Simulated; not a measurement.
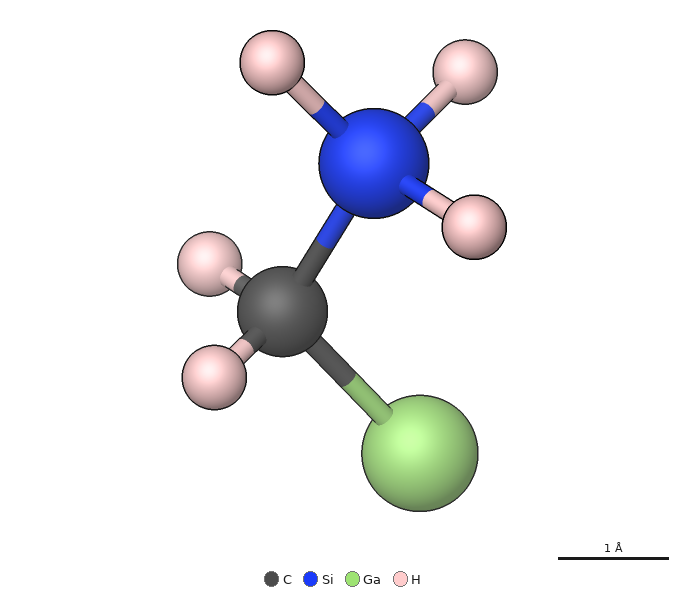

The picture shows the input geometry.

Input file:

```yaml
crystal:
  periodic: [false, false, false]
  atoms:
    - {symbol: C, position_ang: [-0.854566, -0.216698, -0.299195]}
    - {symbol: Si, position_ang: [0.825158, 0.395578, 0.199282]}
    - {symbol: Ga, position_ang: [-1.255921, -2.168610, 0.174726]}
    - {symbol: H, position_ang: [-0.980921, -0.114085, -1.385483]}
    - {symbol: H, position_ang: [-1.630767, 0.395775, 0.179481]}
    - {symbol: H, position_ang: [1.091911, 1.823807, -0.135465]}
    - {symbol: H, position_ang: [1.886250, -0.418863, -0.461465]}
    - {symbol: H, position_ang: [1.010956, 0.246094, 1.672220]}
basis:
  gaussian: {orbitals: def2-SVP}
hamiltonian: {xc: {name: revPBE}, dispersion: d3bjatm}
md: {timestep: 0.5 fs, n_steps: 20, ensemble: nvt_nose_hoover, temperature: 1500, initial_velocities: maxwell_boltzmann, seed: 118}
```

It was started with:

```sh
dft run in.yaml --threads 2 --pin off --events-out ev --progress --plain --max-ram 4352MiB
```

Output (its end):

```
mean field -61357.02750637 eV, -2254.8291715722 hartree, gradient 2.1e-5 eV, S^2 0.000000; 1 other end points of the search recorded, 0 dependent functions left out
the calculation of the forces begins
reference -61357.02755208 eV, -2254.8291732520 hartree; 28, 28 occupied and 61, 61 virtual orbitals, 999 factors
md step    20: t =    10.00 fs  T =   437.7 K  F+E_penalty+E_count = -61357.45853887 eV  E_kin = 0.339495 eV  conserved = -61357.12045785 eV  (27 SCF iters, 3 dispersion substeps)
Total energy: -61357.45858458 eV, -2254.8450134040 hartree
Atom 0 at    -0.911469    -0.189119    -0.279981 Å, force     0.236499     0.387678    -1.851283 eV/Å
Atom 1 at     0.804511     0.407073     0.183296 Å, force     2.579728    -1.592735     0.666146 eV/Å
Atom 2 at    -1.244401    -2.167064     0.179636 Å, force    -0.079434    -0.226001     0.270382 eV/Å
Atom 3 at    -0.972566    -0.332770    -1.403490 Å, force     0.049422     0.177293     0.180380 eV/Å
Atom 4 at    -1.688886     0.568239    -0.106685 Å, force    -0.416930     0.183474     0.461044 eV/Å
Atom 5 at     1.593193     1.801955     0.104438 Å, force    -1.198628    -0.798379     0.194678 eV/Å
Atom 6 at     2.055896    -0.521879    -0.399921 Å, force    -1.498504     0.795013     0.033769 eV/Å
Atom 7 at     0.846284    -0.338665     1.551791 Å, force     0.327845     1.073658     0.044884 eV/Å
Dipole moment:    -0.384829     0.038389    -0.124245 e Å
```

The run converged.

Time and hardware: the run behind this (8 atoms in its input) needed 31 s of wall time on 2 threads of Arm Neoverse V1. The host was shared with other jobs. The program was a development build.
